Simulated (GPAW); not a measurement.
# Run report: BSiH₄Cl, property calculation

The run: property calculation of BSiH₄Cl, SMILES [SiH3]BCl. Method and program: PBE/dzp, scalar-relativistic datasets (GPAW 26.7.0).

The geometry comes from this level: GFN2-xTB.

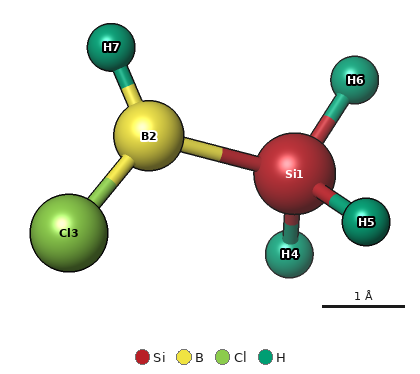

Figure 1. The structure as given in the input (ball-and-stick view, seen at a tilt; atoms are numbered from 1 in the order of the input). Bond lengths as drawn: B–Cl 1.70 Å, B–H 1.18 Å, B–Si 1.98 Å and H–Si 1.47 Å.

The input (sp.py)
```python
import numpy as np
from ase import Atoms
from ase.units import Debye
from gpaw import GPAW

molecule = Atoms("SiBClHHHH",
    positions=[[ -0.613170,   0.476560,  -0.272370],
               [  0.860710,  -0.571180,   0.529800],
               [  1.555910,  -1.860250,  -0.325120],
               [ -1.798580,  -0.345720,  -0.552330],
               [ -0.238210,   1.089150,  -1.554060],
               [ -1.081290,   1.578010,   0.576980],
               [  1.314620,  -0.366560,   1.597100]])
molecule.center(vacuum=4.5)

calc = GPAW(mode="lcao", basis="dzp", h=0.18, xc="PBE", maxiter=150, txt="-")
molecule.calc = calc

energy = molecule.get_potential_energy()
print(f"Energy: {energy:.5f} eV")
forces = molecule.get_forces()
print("Forces (eV/Ang)")
for symbol, f in zip(molecule.symbols, forces):
    print(f'{symbol:2} {f[0]:9.4f} {f[1]:9.4f} {f[2]:9.4f}')
dipole = molecule.get_dipole_moment() / Debye
print(f"Dipole                  {np.linalg.norm(dipole):.3f} D")
homo, lumo = calc.get_homo_lumo()
print(f"HOMO = {homo:.3f} eV")
print(f"LUMO: {lumo:.3f} eV")
print(f"Gap = {lumo - homo:.3f} eV")
```

Hardware: 1 thread of Arm Neoverse V2, 24 GiB of memory available, shared host.

Launched with:
```bash
python sp.py
```

Output
```
__  _  _
 | _ |_)|_||  |
 |__||  | ||/\| - 26.7.0

units:  Angstrom and eV
cores:  1
OpenMP: False

Versions:
  Python: 3.12.14
  ASE:    3.29.0
  Numpy:  2.5.5
  Scipy:  1.18.1
  Libxc:  7.0.0

        _gpaw.cpython-312-aarch64-linux-gnu.so

Input parameters:
  mode=LCAO(),
  basis={'default': 'dzp'},
  h=0.18,
  maxiter=150,
  xc=XC(name='PBE')
         .-----------------------------.
        /|                             |
       / |                             |
      /  |                             |
     /   |                             |
    /    |                             |
   /     |                             |
  /      |                             |
 *       |                             |
 |       |                             |
 |       |         H   H               |
 |       |         Si B                |
 |       |      H                      |
 |       |           H Cl              |
 |       |                             |
 |       .-----------------------------.
 |      /                             /
 |     /                             /
 |    /                             /
 |   /                             /
 |  /                             /
 | /                             /
 |/                             /
 *-----------------------------*

Atoms  # Å, Bohr magnetons
|   | symbol |        x |        y |        z |    initial magnetic moments |
|---|--------|----------|----------|----------|-----------------------------|
| 0 |     Si | 5.685410 | 6.836810 | 5.781690 | ( 0.0000,  0.0000,  0.0000) |
| 1 |      B | 7.159290 | 5.789070 | 6.583860 | ( 0.0000,  0.0000,  0.0000) |
| 2 |     Cl | 7.854490 | 4.500000 | 5.728940 | ( 0.0000,  0.0000,  0.0000) |
| 3 |      H | 4.500000 | 6.014530 | 5.501730 | ( 0.0000,  0.0000,  0.0000) |
| 4 |      H | 6.060370 | 7.449400 | 4.500000 | ( 0.0000,  0.0000,  0.0000) |
| 5 |      H | 5.217290 | 7.938260 | 6.631040 | ( 0.0000,  0.0000,  0.0000) |
| 6 |      H | 7.613200 | 5.993690 | 7.651160 | ( 0.0000,  0.0000,  0.0000) |

Unit cell  # Å
| periodic |         x |         y |         z |   lengths |    angles |
|----------|-----------|-----------|-----------|-----------|-----------|
|       no | 12.354490 |  0.000000 |  0.000000 | 12.354490 | 90.000000 |
|       no |  0.000000 | 12.438260 |  0.000000 | 12.438260 | 90.000000 |
|       no |  0.000000 |  0.000000 | 12.151160 | 12.151160 | 90.000000 |

Number of symmetries: 1
Symmetry operations  # r_c * U_cc + t_c -> r_c
|   | kind |            matrix            |
|---|------|------------------------------|
| 0 |  E   |  1, 0, 0,  0, 1, 0,  0, 0, 1 |

BZ-sampling:
  Number of BZ points: 1
  Number of IBZ points: 1

  Monkhorst-Pack size: [1, 1, 1]
  Monkhorst-Pack shift: [0, 0, 0]

K-points  # in reciprocal-cell coordinates
|   |                                coordinates |     weight |
|---|--------------------------------------------|------------|
| 0 | (  0.00000000,   0.00000000,   0.00000000) | 1.00000000 |

basis functions: 59
Spin-components: 1 (collinear spins)
Bands:           15
Projectors:      27
Spin-degeneracy: 2
Datatype:        <class 'float'>

  Storage: CPU
  Wave functions: 7_080 bytes (7_080 per core)

Parallelization:
  kpt:    1
  domain: 1
  band:   1

Density:
  Valence electrons: 18.0
  Components: 1
  Grid points: [68 68 68]
  Charge: 0.0  # |e|

Potential:
  Grid points: [68 68 68]

species:
  Si:
    name:    Silicon
    Z:       14.0
    valence: 4
    core:    10
    charge:  0.0  # [|e|]
    file:    Si.PBE.gz
    compensation charges:
      type: gauss
      rc: 0.33  # [Å]
      lmax: 2
    cutoffs:
      filter: 1.86  # [Å]
      core: 2.06  # [Å]
    projectors
    | kind |    occ | energy [eV] | rcut [Å] |
    |------|--------|-------------|----------|
    |   3s |  2.000 |     -10.812 |    1.058 |
    |   3p |  2.000 |      -4.081 |    1.058 |
    |    s |        |      16.399 |    1.058 |
    |    p |        |      23.130 |    1.058 |
    |    d |        |       0.000 |    1.058 |

    LCAO basis set for Si:
      Name: dzp
      File: Si.dzp.basis.gz
      Number of radial functions: 5
      Number of spherical harmonics: 13
        l=0, rc=6.8594 Bohr: 3s-sz confined orbital
        l=1, rc=9.0625 Bohr: 3p-sz confined orbital
        l=0, rc=3.8906 Bohr: 3s-dz split-valence wave
        l=1, rc=5.2344 Bohr: 3p-dz split-valence wave
        l=2, rc=9.0625 Bohr: d-type Gaussian polarization
      Number of RI-basis functions 0

  B:
    name:    Boron
    Z:       5.0
    valence: 3
    core:    2
    charge:  0.0  # [|e|]
    file:    B.PBE.gz
    compensation charges:
      type: gauss
      rc: 0.20  # [Å]
      lmax: 2
    cutoffs:
      filter: 1.14  # [Å]
      core: 1.38  # [Å]
    projectors
    | kind |    occ | energy [eV] | rcut [Å] |
    |------|--------|-------------|----------|
    |   2s |  2.000 |      -9.443 |    0.635 |
    |   2p |  1.000 |      -3.606 |    0.635 |
    |    s |        |      17.768 |    0.635 |
    |    p |        |      23.605 |    0.635 |
    |    d |        |       0.000 |    0.635 |

    LCAO basis set for B:
      Name: dzp
      File: B.dzp.basis.gz
      Number of radial functions: 5
      Number of spherical harmonics: 13
        l=0, rc=6.6719 Bohr: 2s-sz confined orbital
        l=1, rc=8.2188 Bohr: 2p-sz confined orbital
        l=0, rc=3.7500 Bohr: 2s-dz split-valence wave
        l=1, rc=4.6094 Bohr: 2p-dz split-valence wave
        l=2, rc=8.2188 Bohr: d-type Gaussian polarization
      Number of RI-basis functions 0

  Cl:
    name:    Chlorine
    Z:       17.0
    valence: 7
    core:    10
    charge:  0.0  # [|e|]
    file:    Cl.PBE.gz
    compensation charges:
      type: gauss
      rc: 0.25  # [Å]
      lmax: 2
    cutoffs:
      filter: 1.40  # [Å]
      core: 1.49  # [Å]
    projectors
    | kind |    occ | energy [eV] | rcut [Å] |
    |------|--------|-------------|----------|
    |   3s |  2.000 |     -20.689 |    0.794 |
    |   3p |  5.000 |      -8.594 |    0.794 |
    |    s |        |       6.523 |    0.794 |
    |    p |        |      18.617 |    0.794 |
    |    d |        |       0.000 |    0.794 |

    LCAO basis set for Cl:
      Name: dzp
      File: Cl.dzp.basis.gz
      Number of radial functions: 5
      Number of spherical harmonics: 13
        l=0, rc=5.1719 Bohr: 3s-sz confined orbital
        l=1, rc=6.2656 Bohr: 3p-sz confined orbital
        l=0, rc=2.8281 Bohr: 3s-dz split-valence wave
        l=1, rc=3.5156 Bohr: 3p-dz split-valence wave
        l=2, rc=6.2656 Bohr: d-type Gaussian polarization
      Number of RI-basis functions 0

  H:
    name:    Hydrogen
    Z:       1.0
    valence: 1
    core:    0
    charge:  0.0  # [|e|]
    file:    H.PBE.gz
    compensation charges:
      type: gauss
      rc: 0.15  # [Å]
      lmax: 2
    cutoffs:
      filter: 0.85  # [Å]
      core: 0.53  # [Å]
    projectors
    | kind |    occ | energy [eV] | rcut [Å] |
    |------|--------|-------------|----------|
    |   1s |  1.000 |      -6.494 |    0.476 |
    |    s |        |      20.717 |    0.476 |
    |    p |        |       0.000 |    0.476 |

    LCAO basis set for H:
      Name: dzp
      File: H.dzp.basis.gz
      Number of radial functions: 3
      Number of spherical harmonics: 5
        l=0, rc=6.4219 Bohr: 1s-sz confined orbital
        l=0, rc=3.6094 Bohr: 1s-dz split-valence wave
        l=1, rc=6.4219 Bohr: p-type Gaussian polarization
      Number of RI-basis functions 0

Reference energy: -21160.743862  # eV

eigensolver:
  <gpaw.new.lcao.eigensolver.LCAOEigensolver object at 0xf58c9d41d4f0>
density mixing:
  MSR1-Mixer
  Pratt-step length: 0.05
  Maximum mixing coefficient: 0.75
  Old densities: 10
  SVD Regularization: 0.005
  Good broyden scale: 1.0
  Trust region scale: 1.0
  Backstep threshold: 4.0
  History deletion threshold: 6.0
  Fourier metric: weight=20.0, sigma=0.015

occupation numbers:
  # Zero width

FastPoissonSolver using
    Stencil: 6*3+1=19 point O(h^6) finite-difference Laplacian
    FFT axes: []
    FST axes: [np.int64(0), np.int64(1), np.int64(2)]

xc functional:
  name: PBE with 2 nearest neighbor stencil
interpolation: tri-quintic # 5. degree polynomial

         .-----------------------------.
        /|                             |
       / |                             |
      /  |                             |
     /   |                             |
    /    |                             |
   /     |                             |
  /      |                             |
 *       |                             |
 |       |                             |
 |       |         H   H               |
 |       |         Si B                |
 |       |      H                      |
 |       |           H Cl              |
 |       |                             |
 |       .-----------------------------.
 |      /                             /
 |     /                             /
 |    /                             /
 |   /                             /
 |  /                             /
 | /                             /
 |/                             /
 *-----------------------------*

Atoms  # Å, Bohr magnetons
|   | symbol |        x |        y |        z |    initial magnetic moments |
|---|--------|----------|----------|----------|-----------------------------|
| 0 |     Si | 5.685410 | 6.836810 | 5.781690 | ( 0.0000,  0.0000,  0.0000) |
| 1 |      B | 7.159290 | 5.789070 | 6.583860 | ( 0.0000,  0.0000,  0.0000) |
| 2 |     Cl | 7.854490 | 4.500000 | 5.728940 | ( 0.0000,  0.0000,  0.0000) |
| 3 |      H | 4.500000 | 6.014530 | 5.501730 | ( 0.0000,  0.0000,  0.0000) |
| 4 |      H | 6.060370 | 7.449400 | 4.500000 | ( 0.0000,  0.0000,  0.0000) |
| 5 |      H | 5.217290 | 7.938260 | 6.631040 | ( 0.0000,  0.0000,  0.0000) |
| 6 |      H | 7.613200 | 5.993690 | 7.651160 | ( 0.0000,  0.0000,  0.0000) |

Unit cell  # Å
| periodic |         x |         y |         z |   lengths |    angles |
|----------|-----------|-----------|-----------|-----------|-----------|
|       no | 12.354490 |  0.000000 |  0.000000 | 12.354490 | 90.000000 |
|       no |  0.000000 | 12.438260 |  0.000000 | 12.438260 | 90.000000 |
|       no |  0.000000 |  0.000000 | 12.151160 | 12.151160 | 90.000000 |

Number of symmetries: 1
Symmetry operations  # r_c * U_cc + t_c -> r_c
|   | kind |            matrix            |
|---|------|------------------------------|
| 0 |  E   |  1, 0, 0,  0, 1, 0,  0, 0, 1 |

BZ-sampling:
  Number of BZ points: 1
  Number of IBZ points: 1

  Monkhorst-Pack size: [1, 1, 1]
  Monkhorst-Pack shift: [0, 0, 0]

K-points  # in reciprocal-cell coordinates
|   |                                coordinates |     weight |
|---|--------------------------------------------|------------|
| 0 | (  0.00000000,   0.00000000,   0.00000000) | 1.00000000 |

basis functions: 59
Spin-components: 1 (collinear spins)
Bands:           15
Projectors:      27
Spin-degeneracy: 2
Datatype:        <class 'float'>

  Storage: CPU
  Wave functions: 7_080 bytes (7_080 per core)

Parallelization:
  kpt:    1
  domain: 1
  band:   1

Density:
  Valence electrons: 18.0
  Components: 1
  Grid points: [68 68 68]
  Charge: 0.0  # |e|

Potential:
  Grid points: [68 68 68]

species:
  Si:
    name:    Silicon
    Z:       14.0
    valence: 4
    core:    10
    charge:  0.0  # [|e|]
    file:    Si.PBE.gz
    compensation charges:
      type: gauss
      rc: 0.33  # [Å]
      lmax: 2
    cutoffs:
      filter: 1.86  # [Å]
      core: 2.06  # [Å]
    projectors
    | kind |    occ | energy [eV] | rcut [Å] |
    |------|--------|-------------|----------|
    |   3s |  2.000 |     -10.812 |    1.058 |
    |   3p |  2.000 |      -4.081 |    1.058 |
    |    s |        |      16.399 |    1.058 |
    |    p |        |      23.130 |    1.058 |
    |    d |        |       0.000 |    1.058 |

    LCAO basis set for Si:
      Name: dzp
      File: Si.dzp.basis.gz
      Number of radial functions: 5
      Number of spherical harmonics: 13
        l=0, rc=6.8594 Bohr: 3s-sz confined orbital
        l=1, rc=9.0625 Bohr: 3p-sz confined orbital
        l=0, rc=3.8906 Bohr: 3s-dz split-valence wave
        l=1, rc=5.2344 Bohr: 3p-dz split-valence wave
        l=2, rc=9.0625 Bohr: d-type Gaussian polarization
      Number of RI-basis functions 0

  B:
    name:    Boron
    Z:       5.0
    valence: 3
    core:    2
    charge:  0.0  # [|e|]
    file:    B.PBE.gz
    compensation charges:
      type: gauss
      rc: 0.20  # [Å]
      lmax: 2
    cutoffs:
      filter: 1.14  # [Å]
      core: 1.38  # [Å]
    projectors
    | kind |    occ | energy [eV] | rcut [Å] |
    |------|--------|-------------|----------|
    |   2s |  2.000 |      -9.443 |    0.635 |
    |   2p |  1.000 |      -3.606 |    0.635 |
    |    s |        |      17.768 |    0.635 |
    |    p |        |      23.605 |    0.635 |
    |    d |        |       0.000 |    0.635 |

    LCAO basis set for B:
      Name: dzp
      File: B.dzp.basis.gz
      Number of radial functions: 5
      Number of spherical harmonics: 13
        l=0, rc=6.6719 Bohr: 2s-sz confined orbital
        l=1, rc=8.2188 Bohr: 2p-sz confined orbital
        l=0, rc=3.7500 Bohr: 2s-dz split-valence wave
        l=1, rc=4.6094 Bohr: 2p-dz split-valence wave
        l=2, rc=8.2188 Bohr: d-type Gaussian polarization
      Number of RI-basis functions 0

  Cl:
    name:    Chlorine
    Z:       17.0
    valence: 7
    core:    10
    charge:  0.0  # [|e|]
    file:    Cl.PBE.gz
    compensation charges:
      type: gauss
      rc: 0.25  # [Å]
      lmax: 2
    cutoffs:
      filter: 1.40  # [Å]
      core: 1.49  # [Å]
    projectors
    | kind |    occ | energy [eV] | rcut [Å] |
    |------|--------|-------------|----------|
    |   3s |  2.000 |     -20.689 |    0.794 |
    |   3p |  5.000 |      -8.594 |    0.794 |
    |    s |        |       6.523 |    0.794 |
    |    p |        |      18.617 |    0.794 |
    |    d |        |       0.000 |    0.794 |

    LCAO basis set for Cl:
      Name: dzp
      File: Cl.dzp.basis.gz
      Number of radial functions: 5
      Number of spherical harmonics: 13
        l=0, rc=5.1719 Bohr: 3s-sz confined orbital
        l=1, rc=6.2656 Bohr: 3p-sz confined orbital
        l=0, rc=2.8281 Bohr: 3s-dz split-valence wave
        l=1, rc=3.5156 Bohr: 3p-dz split-valence wave
        l=2, rc=6.2656 Bohr: d-type Gaussian polarization
      Number of RI-basis functions 0

  H:
    name:    Hydrogen
    Z:       1.0
    valence: 1
    core:    0
    charge:  0.0  # [|e|]
    file:    H.PBE.gz
    compensation charges:
      type: gauss
      rc: 0.15  # [Å]
      lmax: 2
    cutoffs:
      filter: 0.85  # [Å]
      core: 0.53  # [Å]
    projectors
    | kind |    occ | energy [eV] | rcut [Å] |
    |------|--------|-------------|----------|
    |   1s |  1.000 |      -6.494 |    0.476 |
    |    s |        |      20.717 |    0.476 |
    |    p |        |       0.000 |    0.476 |

    LCAO basis set for H:
      Name: dzp
      File: H.dzp.basis.gz
      Number of radial functions: 3
      Number of spherical harmonics: 5
        l=0, rc=6.4219 Bohr: 1s-sz confined orbital
        l=0, rc=3.6094 Bohr: 1s-dz split-valence wave
        l=1, rc=6.4219 Bohr: p-type Gaussian polarization
      Number of RI-basis functions 0

Reference energy: -21160.743862  # eV

eigensolver:
  <gpaw.new.lcao.eigensolver.LCAOEigensolver object at 0xf58c9d30ede0>
density mixing:
  MSR1-Mixer
  Pratt-step length: 0.05
  Maximum mixing coefficient: 0.75
  Old densities: 10
  SVD Regularization: 0.005
  Good broyden scale: 1.0
  Trust region scale: 1.0
  Backstep threshold: 4.0
  History deletion threshold: 6.0
  Fourier metric: weight=20.0, sigma=0.015

occupation numbers:
  # Zero width

FastPoissonSolver using
    Stencil: 6*3+1=19 point O(h^6) finite-difference Laplacian
    FFT axes: []
    FST axes: [np.int64(0), np.int64(1), np.int64(2)]

xc functional:
  name: PBE with 2 nearest neighbor stencil
interpolation: tri-quintic # 5. degree polynomial

Initialization done in: 4.995 s

convergence criteria:
- Maximum [total energy] change in last 3 cyles: 0.0005 eV / valence electron
- Maximum integral of absolute [dens]ity change: 0.0001 electrons / valence electron
- Maximum integral of absolute [eigenst]ate change: 4e-08 eV^2 / valence electron
maximum number of iterations: 150

SCF iterations
|iter     |     time |      energy | eigst |  dens |
|---------|----------|-------------|-------|-------|
|iter:   1| 00:00:05 |  -27.970169 |      c|       |
|iter:   2| 00:00:06 |  -27.755778 |      c| -0.73 |
|iter:   3| 00:00:07 |  -26.677257 |      c| -0.76 |
|iter:   4| 00:00:07 |  -26.610957 |      c| -1.41 |
|iter:   5| 00:00:08 |  -26.598992 |      c| -1.96 |
|iter:   6| 00:00:09 |  -26.599169 |      c| -2.40 |
|iter:   7| 00:00:10 |  -26.599169c|      c| -3.17 |
|iter:   8| 00:00:10 |  -26.599168c|      c| -3.83 |
|iter:   9| 00:00:11 |  -26.599168c|      c| -4.43c|

Converged in 9 steps
SCF loop duration: 6.006 s (0.667 s/step)
Energy contributions relative to reference atoms: (reference = -21160.743862)

Energy contributions:
  Kinetic:          34.237617
  Coulomb:         -34.280297
  Zero:              0.019995
  External:          0.000000
  Xc:              -26.576484
  Entropy:           0.000000
  Spinorbit:         0.000000
  ----------------------------
  Free energy:     -26.599168
  Extrapolated:    -26.599168

dipole moment: (0.088647, -0.091538, 0.005272)  # |e|*Ang

Fermi level: -4.800
Eigenvalues  # (at kpt = [0.000, 0.000, 0.000])
| band index |      eig [eV] | occ [0-2] |
|------------|---------------|-----------|
|          0 |       -21.417 |     2.000 |
|          1 |       -13.778 |     2.000 |
|          2 |       -12.102 |     2.000 |
|          3 |        -9.958 |     2.000 |
|          4 |        -8.992 |     2.000 |
|          5 |        -8.830 |     2.000 |
|          6 |        -8.238 |     2.000 |
|          7 |        -8.122 |     2.000 |
|          8 |        -6.559 |     2.000 |
|          9 |        -3.040 |     0.000 |
|         10 |         0.665 |     0.000 |
|         11 |         1.203 |     0.000 |
|         12 |         1.893 |     0.000 |
|         13 |         2.224 |     0.000 |
|         14 |         3.143 |     0.000 |

Gap: 3.519 eV
Transition (v -> c):
  (s=0, k=0, n=8, [0.00, 0.00, 0.00]) -> (s=0, k=0, n=9, [0.00, 0.00, 0.00])
No difference between direct/indirect transitions
vacuum-level: 0.000  # V
Energy: -26.59917 eV

Forces  # eV/Ang
|        x |        y |        z |
|----------|----------|----------|
| -0.20710 |  0.25000 |  0.01998 |  # Si   0
| -0.48803 |  0.60121 |  0.11890 |  # B    1
|  0.68970 | -1.30935 | -0.93210 |  # Cl   2
| -0.52491 | -0.55634 | -0.12645 |  # H    3
|  0.30673 |  0.21751 | -0.65176 |  # H    4
| -0.16846 |  0.52362 |  0.49918 |  # H    5
|  0.38337 |  0.26671 |  1.05784 |  # H    6

Force computation time: 0.239  # s
Forces (eV/Ang)
Si   -0.2071    0.2500    0.0200
B    -0.4880    0.6012    0.1189
Cl    0.6897   -1.3093   -0.9321
H    -0.5249   -0.5563   -0.1265
H     0.3067    0.2175   -0.6518
H    -0.1685    0.5236    0.4992
H     0.3834    0.2667    1.0578
Dipole                  0.613 D
HOMO = -6.559 eV
LUMO: -3.040 eV
Gap = 3.519 eV
```

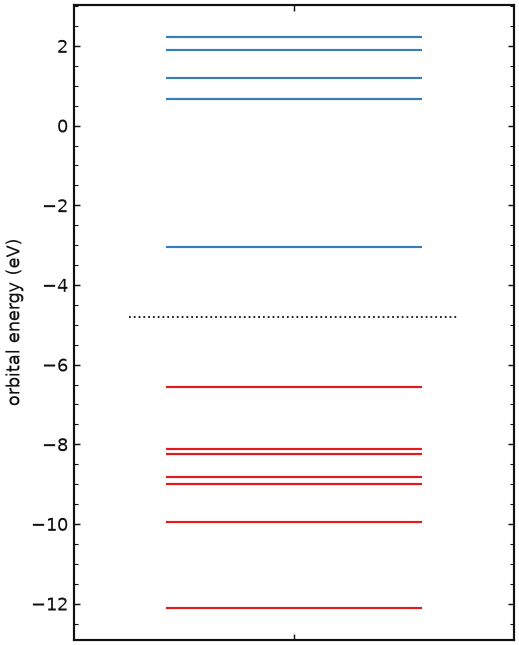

Figure 2. Orbital energies near the frontier; the dotted line parts filled from empty levels, and levels within 0.02 eV of each other stand side by side. Highest filled −6.56 eV, lowest empty −3.04 eV, 3.52 eV apart.

Summary

| quantity | value |
| --- | --- |
| outcome | converged |
| energy relative to the program's reference atoms | −26.5992 eV |
| basis functions | 59 |
| largest force | 1.749 eV/Å |
| HOMO | −6.56 eV |
| LUMO | −3.04 eV |
| dipole moment | 0.61 D |
| wall time | 12 s |
| peak memory | 0.76 GiB |
